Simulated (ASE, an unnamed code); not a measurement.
# How settings change the result for random hcp alloy of Hf and Zr (288 atoms)

One fixed geometry of random hcp alloy of Hf and Zr (288 atoms) is solved on a ladder of settings. A setting counts as converged where the r.m.s. difference of forces stays under 1 % of the r.m.s. force.

Main program and level: unnamed code; Kohn-Sham DFT, PBE, PAW (set soft_2), plane waves.

## Step 1: The starting structure

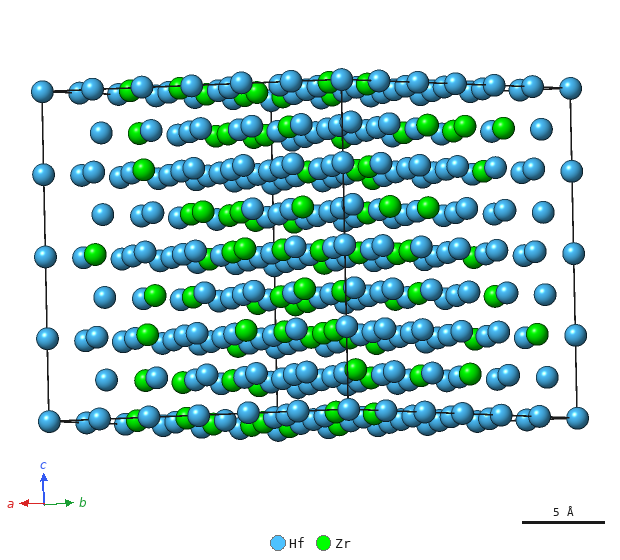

Start, viewed from a free direction; hafnium blue, zirconium green. Some periodic images of atoms are drawn too.

The cell holds 288 atoms: 216 Hf and 72 Zr. Cell: a = 19.226 Å, b = 19.226 Å, c = 20.300 Å, α = 90.0°, β = 90.0°, γ = 120.0°. It derives from Hf (hcp) and Zr, repeated 6×6×4. Hcp Hf, 6 x 6 x 4 conventional cells, 72 of 288 Hf sites given to Zr at random (x = 0.250), lattice by Vegard's rule (a = 3.204 Å, c = 5.075 Å); not relaxed, displaced by a Gaussian of 0.02 Å.

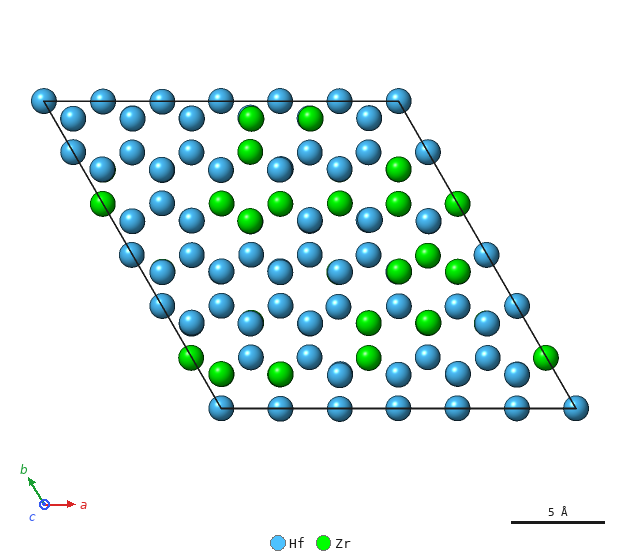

A slice 6 Å thick through the middle of the cell.

What the set-up can't give: The host structure and its lattice constant were typed by rule, without a check against the phase diagram. Only the Γ point is sampled, in a cell whose shortest periodic width is 17 Å. No spin–orbit coupling is included, so levels derived from the heavy atoms are approximate.

## Step 2: Plane-wave single point

This run is the reference for what follows, at a cutoff of 420 eV.

File input.yaml:

```yaml
crystal:
  lattice:
    - [19.2258, 0.0, 0.0]
    - [-9.6129, 16.65003, 0.0]
    - [0.0, 0.0, 20.3]
  atoms:
    - { symbol: Hf, position: [0.00054, 0.00199, 0.99926] }
    - { symbol: Hf, position: [0.05582, 0.11218, 0.12353] }
    - { symbol: Hf, position: [0.00041, 0.00149, 0.25047] }
    - { symbol: Zr, position: [0.05674, 0.11157, 0.37429] }
    - { symbol: Hf, position: [0.00056, 0.00064, 0.49841] }
    - { symbol: Zr, position: [0.0561, 0.1121, 0.62486] }
    - { symbol: Hf, position: [0.99997, 0.99969, 0.74798] }
    - { symbol: Hf, position: [0.05852, 0.11274, 0.87317] }
    - { symbol: Hf, position: [0.99809, 0.16774, 0.00115] }
    - { symbol: Hf, position: [0.05567, 0.27855, 0.12569] }
    - { symbol: Hf, position: [0.00106, 0.16726, 0.24912] }
    - { symbol: Hf, position: [0.05449, 0.27607, 0.37397] }
    - { symbol: Zr, position: [0.99766, 0.16485, 0.49978] }
    - { symbol: Hf, position: [0.0565, 0.27949, 0.62284] }
    - { symbol: Hf, position: [0.00046, 0.16767, 0.74965] }
    - { symbol: Zr, position: [0.05629, 0.27925, 0.87466] }
    - { symbol: Hf, position: [0.99884, 0.33331, 0.00118] }
    - { symbol: Hf, position: [0.05551, 0.44497, 0.12379] }
    - { symbol: Zr, position: [0.99881, 0.33472, 0.25022] }
    - { symbol: Zr, position: [0.05717, 0.44534, 0.37846] }
    - { symbol: Hf, position: [0.00091, 0.33381, 0.50117] }
    - { symbol: Hf, position: [0.05575, 0.44341, 0.62622] }
    - { symbol: Zr, position: [0.00107, 0.33513, 0.75025] }
    - { symbol: Hf, position: [0.05395, 0.44463, 0.87413] }
    - { symbol: Hf, position: [0.00035, 0.50043, 0.99876] }
    - { symbol: Hf, position: [0.05558, 0.60997, 0.12552] }
    - { symbol: Hf, position: [0.99999, 0.50089, 0.24846] }
    - { symbol: Hf, position: [0.05411, 0.60926, 0.37484] }
    - { symbol: Hf, position: [0.99787, 0.49991, 0.49809] }
    - { symbol: Hf, position: [0.054, 0.60964, 0.62642] }
    - { symbol: Hf, position: [0.99944, 0.50103, 0.74883] }
    - { symbol: Hf, position: [0.05382, 0.60864, 0.87391] }
    [... 250 atom lines left out ...]
    - { symbol: Zr, position: [0.83486, 0.83465, 0.24958] }
    - { symbol: Hf, position: [0.88989, 0.94521, 0.37336] }
    - { symbol: Hf, position: [0.83195, 0.83372, 0.50055] }
    - { symbol: Hf, position: [0.8891, 0.94458, 0.62611] }
    - { symbol: Hf, position: [0.83354, 0.83582, 0.74891] }
    - { symbol: Hf, position: [0.89051, 0.94575, 0.87571] }
kpoints:
  mp_grid: { grid: [1, 1, 1] }
hamiltonian:
  xc: pbe
scf:
  occupations: { method: methfessel_paxton, width: 0.15 }
output:
  forces: true
  stress: true
  populations: true
  dos:
    method: { smearing: { sigma: 0.08 } }
    de: 0.1
    projected: { site_lists: { Hf: [Hf], Zr: [Zr] } }
  eigenvalues: true
  write_density: true
  write_potential: true
  volumetric_format: npy
```

The run is started by

```console
> dft run input.yaml --threads 32 --pin off --max-ram 143360MiB --backend cuda --events-out ev --progress --plain --runs-dir out
```

Numbers of over 12 decimals in the logs are rounded to 6 here.

The program printed:

```text
Engine: dft, aarch64-unknown-linux-gnu
Pseudopotentials: kind: paw
Pseudopotential: Hf, paw, valence charge 26, recommended cutoff 420 eV (normal), Hf.paw
Pseudopotential: Zr, paw, valence charge 12, recommended cutoff 420 eV (normal), Zr.paw
[... 5 lines on functional and potentials left out ...]
device memory: the entry about to start is reckoned to put 47.0 GiB on a device that reports 182.5 GiB free
GPU FFT provider: cuFFT
GPU libraries: cuBLAS 13.8.1, cuFFT 12.4.0, cuSOLVER 12.3.2
GPU matrix products: emulated (plane waves: as basis.precision tells), large ones in fixed point in workspaces of 1.00 GiB
Crystal: 288 atoms, lattice volume = 6498.236 Å³
Basis set: ecut = 420 eV, 126949 PW (Γ), exchange–correlation on 270×270×288 points (8 copies of the dense FFT grid, shifted against one another)
Bands: 3888, of which v1, the nominal top of the filled ones, is band 3240 counted from 1 (3239 counted from 0)
Symmetry: 1 space group operations
Space group: P1 (ITA 1), of the structure as read, at distance tolerance 1.9e-4 Å
k-points: 1
[... 5 lines on functional and potentials left out ...]
Initial density: superposition of atomic densities (neutral atoms: chi_scale 0, normalization atom), corrected by the library's trained network
Initial wavefunctions: pseudopotential atomic-orbital guess
GPU buffer pool allocated for 2624400 grid points (all kernels)
GPU transforms: local potential and band sums: pruned to the plane-wave sphere, on 135×135×135
Functional: x = pbe(κ = 0.804, μ = 0.219515), c = pbe(β = 0.066725)
SCF iter   1: F=—  HF=-3697045.024367 eV  |F-HF|=—  |Δ(HF+E_count)|=         —  Δρ=3.77e-3  dr2=5.17e0  ethr=1.77e-3  ⟨swp⟩=4.0  Hψ=11041  notcnv=0
preconditioner: auto → Kerker (q_TF=auto, 2.727 Å⁻¹)  [metal: Δε(μ)=0.001 eV  Ē_g=16.858 eV  σ=0.150 eV  W_gap=0.01  n_scr=2254 (ndim 8)  ℏωp=35.4 eV  f_vac=0.000  D(μ)=455.02/eV (n_scr^D=4918)]
SCF iter   2: F=—  HF=-3697044.956622 eV  |F-HF|=—  |Δ(HF+E_count)|=   6.77e-2  S|Δr|=    0.00e0  Δρ=2.08e-3  dr2=7.75e-1  ethr=7.97e-5  ⟨swp⟩=1.0  Hψ=4472  notcnv=0
SCF iter   3: F=—  HF=-3697044.999282 eV  |F-HF|=—  |Δ(HF+E_count)|=   4.27e-2  S|Δr|=    0.00e0  Δρ=7.04e-4  dr2=6.67e-2  ethr=1.20e-5  ⟨swp⟩=2.0  Hψ=4097  notcnv=0
SCF iter   4: F=—  HF=-3697045.027663 eV  |F-HF|=—  |Δ(HF+E_count)|=   2.84e-2  S|Δr|=    0.00e0  Δρ=3.91e-4  dr2=1.61e-2  ethr=1.03e-6  ⟨swp⟩=2.0  Hψ=6754  notcnv=0
SCF iter   5: F=—  HF=-3697044.963790 eV  |F-HF|=—  |Δ(HF+E_count)|=   6.39e-2  S|Δr|=    0.00e0  Δρ=1.41e-4  dr2=1.48e-3  ethr=2.48e-7  ⟨swp⟩=2.0  Hψ=5596  notcnv=0
SCF iter   6: F=—  HF=-3697044.964122 eV  |F-HF|=—  |Δ(HF+E_count)|=   3.32e-4  S|Δr|=    0.00e0  Δρ=4.11e-5  dr2=1.40e-4  ethr=2.29e-8  ⟨swp⟩=2.0  Hψ=6759  notcnv=0
SCF iter   7: F=—  HF=-3697045.001171 eV  |F-HF|=—  |Δ(HF+E_count)|=   3.70e-2  S|Δr|=    0.00e0  Δρ=2.05e-5  dr2=4.12e-5  ethr=2.16e-9  ⟨swp⟩=2.0  Hψ=7136  notcnv=0
SCF iter   8: F=—  HF=-3697045.002702 eV  |F-HF|=—  |Δ(HF+E_count)|=   1.53e-3  S|Δr|=    0.00e0  Δρ=8.59e-6  dr2=7.37e-6  ethr=6.36e-10  ⟨swp⟩=5.0  Hψ=12301  notcnv=0
SCF iter   9: F=—  HF=-3697045.002698 eV  |F-HF|=—  |Δ(HF+E_count)|=   4.31e-6  S|Δr|=    0.00e0  Δρ=2.53e-6  dr2=6.68e-7  ethr=1.14e-10  ⟨swp⟩=3.0  Hψ=9411  notcnv=0
SCF iter  10: F=—  HF=-3697045.002698 eV  |F-HF|=—  |Δ(HF+E_count)|=   5.12e-8  S|Δr|=    0.00e0  Δρ=1.12e-6  dr2=1.17e-7  ethr=1.54e-12  ⟨swp⟩=23.0  Hψ=47677  notcnv=0
SCF iter  11: F=—  HF=-3697045.002698 eV  |F-HF|=—  |Δ(HF+E_count)|=   1.21e-8  S|Δr|=    0.00e0  Δρ=8.84e-7  dr2=1.20e-7  ethr=1.54e-12  ⟨swp⟩=13.0  Hψ=39518  notcnv=0
SCF iter  12: F=-3697045.002698 eV  HF=-3697045.002698 eV  |F-HF|=3.26e-9  |Δ(HF+E_count)|=   7.54e-8  S|Δr|=    0.00e0  Δρ=2.49e-7  dr2=5.59e-9  ethr=1.54e-12  ⟨swp⟩=9.0  Hψ=31908  notcnv=0
SCF 1 converged in 12 iterations: F = -3697045.002698 eV  dr2 = 5.59e-9
  greatest PAW one-centre occupation: 0.999 electrons in one spin orbital (limit 2), on the Hf atom at site 214 (counted from 0), in its partial waves of l = 0
SCF converged after 12 iterations
Stability not checked: this state was not tested for a lower state beside it, because cold or Methfessel-Paxton smearing, or corrected tetrahedra, fill the levels in a way that the test cannot read (fill_not_monotonic; see scf.lower_state_search)
Free energy (F): -3697045.002698 eV
Harris-Foulkes:  -3697045.002698 eV  (|F-HF|=3.26e-9)
Internal energy: -3697044.379702 eV  (E = F + TS)
E sigma→0 (E₀):  -3697044.846949 eV
Entropy (-TS):   -0.622996 eV (-2.163 meV/atom)
Fermi energy:    18.483405 eV
Step filling:    the computed levels leave a gap of 0.0042 eV = 0.0 smearing widths at the electron count; against every level under it full and every level over it empty, smearing changes F+E_penalty+E_count by -448.281 meV and its σ→0 estimate by -292.532 meV
--- Per-component energies (eV) ---
  E_band       = -3732.608391
  E_kinetic    = 115618.087545
  E_local      = -1265439.988904  (includes V_loc(G=0)·N_el)
  E_nonlocal   = -262988.125687
  E_hartree    = 589497.187867
  E_xc         = -76470.720159
  E_vxc        = -71252.765228  (∫ρ·V_xc dr)
  E_paw        = -1709101.034370  (= ΣΔE_a)
  E_vpaw       = 301335.832099  (= ΣTr[D̂ρ^β])
  E_aug_tail   = 0.001512  (compensation charges beyond the density's cutoff)
  E_ewald      = -1088159.787505
  E_smearing   = -0.622996  (= −TS)
  E_closure    = -0.000000  (closes the sum)
  Σ components = -3697045.002698   (vs F -3697045.002698, Δ=0.00e0)
--- Forces (eV/Å), atoms counted from 1 ---
[... 288 lines of forces left out ...]
  max |Σ_I F_I| component: 2.50e-6 eV/Å
--- Stress (GPa, compression-positive) ---
        0.665007       0.022003      -0.007316
        0.022003       0.686372       0.001287
       -0.007316       0.001287       1.441402
  P = ⅓ Tr σ = 0.9309 GPa (9.309 kbar)
--- Band table (eV) ---
[... left out ...]
--- Löwdin populations: 288 sites ---
  site symbol       q [e]
[... 288 lines, one an atom, left out ...]
  spilling = 0.003459 (of n_electrons = 6480.000000)
```

Wall time 21 s (1 × NVIDIA GB200 with 32 threads of Arm Neoverse V2, shared host); peak memory 6.2 GiB.

The column dr2 measures how far the density is from self-consistency, as an energy; F and HF (Harris–Foulkes) agree once it is small.

That memory is the host's; the program planned up to 47 GiB on the GPU. Forces of this run were stored rounded, and per-atom blocks of the log weren't kept.

The run gave:

```
free energy                             : -3697045.0027 eV
free energy per atom                    : -12836.9618 eV/atom
SCF cycles                              : 12
pressure                                : 0.9309 GPa
r.m.s. force component                  : 0.1701 eV/Å
longest force                           : 0.6059 eV/Å
Fermi energy                            : 18.48 eV
levels partly filled by over 2 per cent : 48
spilling of the projection              : 0.003459
```

The r.m.s. force component of 0.17 eV/Å and the pressure of 0.93 GPa set the scale for the differences below.

## Step 3: Functional revPBE

This functional strengthens the gradient correction of exchange, which tends to weaken binding against PBE.

This step: Kohn-Sham DFT, revPBE, PAW (set soft_2), plane waves (unnamed code).

input.yaml, the sections that differ from step 2:

```yaml
hamiltonian:
  xc: revpbe
output:
  forces: true
  stress: true
  populations: true
  dos:
    method: { smearing: { sigma: 0.1 } }
    de: 0.1
    projected: { site_lists: { Hf: [Hf], Zr: [Zr] } }
  eigenvalues: true
# crystal, kpoints, scf: as in step 2
```

The program printed:

```text
[...]
GPU FFT provider: cuFFT
GPU libraries: cuBLAS 13.8.1, cuFFT 12.4.0, cuSOLVER 12.3.2
[...]
Crystal: 288 atoms, lattice volume = 6498.236 Å³
Basis set: ecut = 420 eV, 126949 PW (Γ), exchange–correlation on 270×270×288 points (8 copies of the dense FFT grid, shifted against one another)
Bands: 3888, of which v1, the nominal top of the filled ones, is band 3240 counted from 1 (3239 counted from 0)
Symmetry: 1 space group operations
[...]
k-points: 1
[...]
GPU buffer pool allocated for 2624400 grid points (all kernels)
[...]
SCF iter   1: F=—  HF=-3699304.209669 eV  |F-HF|=—  |Δ(HF+E_count)|=         —  Δρ=4.42e-3  dr2=6.31e0  ethr=1.77e-3
[...]
SCF iter  10: F=—  HF=-3699304.250263 eV  |F-HF|=—  |Δ(HF+E_count)|=   4.00e-8  S|Δr|=    0.00e0  Δρ=9.56e-7  dr2=1.00e-7  ethr=1.38e-11
SCF iter  11: F=-3699304.250263 eV  HF=-3699304.250263 eV  |F-HF|=3.91e-8  |Δ(HF+E_count)|=   3.17e-8  S|Δr|=    0.00e0  Δρ=4.40e-7  dr2=3.04e-8  ethr=1.54e-12
SCF 1 converged in 11 iterations: F = -3699304.250263 eV  dr2 = 3.04e-8
[...]
SCF converged after 11 iterations
[...]
Free energy (F): -3699304.250263 eV
[...]
Internal energy: -3699303.539811 eV  (E = F + TS)
E sigma→0 (E₀):  -3699304.072650 eV
Entropy (-TS):   -0.710452 eV (-2.467 meV/atom)
Fermi energy:    18.555908 eV
[...]
Σ components = -3699304.250263   (vs F -3699304.250263, Δ=0.00e0)
--- Forces (eV/Å), atoms counted from 1 ---
[... 288 lines of forces left out ...]
  max |Σ_I F_I| component: 8.28e-6 eV/Å
--- Stress (GPa, compression-positive) ---
        2.633406       0.023374      -0.007133
        0.023374       2.657946       0.000077
       -0.007133       0.000077       3.476119
  P = ⅓ Tr σ = 2.9225 GPa (29.225 kbar)
--- Band table (eV) ---
[... left out ...]
--- Löwdin populations: 288 sites ---
  site symbol       q [e]
[... 288 lines, one an atom, left out ...]
  spilling = 0.003566 (of n_electrons = 6480.000000)
```

Elapsed: 15 s, on 1 × NVIDIA GB200 with 32 threads; peak memory 6.4 GiB.

That memory is the host's; the program planned up to 47 GiB on the GPU.

Forces differ from the reference by 5.8 meV/Å r.m.s., 3.4 % of their size; the pressure by +2.0 GPa.

## Step 4: Accuracy low

The program's preset is set to low. The cutoff stays at 420 eV, so this doesn't test the plane-wave basis.

This step: Kohn-Sham DFT, PBE, PAW (set soft_2), plane waves (unnamed code).

input.yaml, the sections that differ from step 3:

```yaml
hamiltonian:
  xc: pbe
output:
  forces: true
  stress: true
  populations: intrinsic
  dos:
    method: { smearing: { sigma: 0.15 } }
    de: 0.1
    projected: { site_lists: { Hf: [Hf], Zr: [Zr] } }
  eigenvalues: true
accuracy: low
# crystal, kpoints, scf: as in step 3
```

The program printed:

```text
[...]
GPU FFT provider: cuFFT
GPU libraries: cuBLAS 13.8.1, cuFFT 12.4.0, cuSOLVER 12.3.2
[...]
Crystal: 288 atoms, lattice volume = 6498.236 Å³
Basis set: ecut = 420 eV, 126949 PW (Γ), exchange–correlation on 270×270×288 points (8 copies of the dense FFT grid, shifted against one another)
Bands: 3888, of which v1, the nominal top of the filled ones, is band 3240 counted from 1 (3239 counted from 0)
Symmetry: 1 space group operations
[...]
k-points: 1
[...]
GPU buffer pool allocated for 2624400 grid points (all kernels)
[...]
SCF iter   1: F=—  HF=-3697045.024367 eV  |F-HF|=—  |Δ(HF+E_count)|=         —  Δρ=3.77e-3  dr2=5.17e0  ethr=1.77e-3
[...]
SCF iter  12: F=-3697045.002698 eV  HF=-3697045.002698 eV  |F-HF|=1.40e-9  |Δ(HF+E_count)|=   7.59e-8  S|Δr|=    0.00e0  Δρ=2.50e-7  dr2=5.60e-9  ethr=1.54e-12
SCF 1 converged in 12 iterations: F = -3697045.002698 eV  dr2 = 5.60e-9
[...]
SCF converged after 12 iterations
[...]
Free energy (F): -3697045.002698 eV
[...]
Internal energy: -3697044.379702 eV  (E = F + TS)
E sigma→0 (E₀):  -3697044.846949 eV
Entropy (-TS):   -0.622996 eV (-2.163 meV/atom)
Fermi energy:    18.483405 eV
[...]
--- Forces (eV/Å), atoms counted from 1 ---
[... 288 lines of forces left out ...]
  max |Σ_I F_I| component: 2.56e-6 eV/Å
--- Stress (GPa, compression-positive) ---
        0.665007       0.022003      -0.007316
        0.022003       0.686371       0.001287
       -0.007316       0.001287       1.441401
  P = ⅓ Tr σ = 0.9309 GPa (9.309 kbar)
--- Band table (eV) ---
[... left out ...]
--- intrinsic populations: 288 sites ---
  site symbol       q [e]
[... 288 lines, one an atom, left out ...]
  spilling = -0.000000 (of n_electrons = 6480.000000)
```

It took 17 s on 1 × NVIDIA GB200 with 32 threads; peak memory 6.4 GiB; 55 s of CPU time.

That memory is the host's; the program planned up to 47 GiB on the GPU.

Forces differ from the reference by 0 meV/Å r.m.s., 0 % of their size. The change had no effect here: energy, forces and cycles are those of the reference.

(Part 1 of 3 ends here.)

[Logs are printed without paths, hosts, clocks, repeated set-up lines and the standing remarks that a program may print on its own settings, such as how far it seeks lower states.]

[Hosts, paths, dates, database ids (printed as entryN), source tags and the programs' standing remarks are cut or masked in the printed files.]
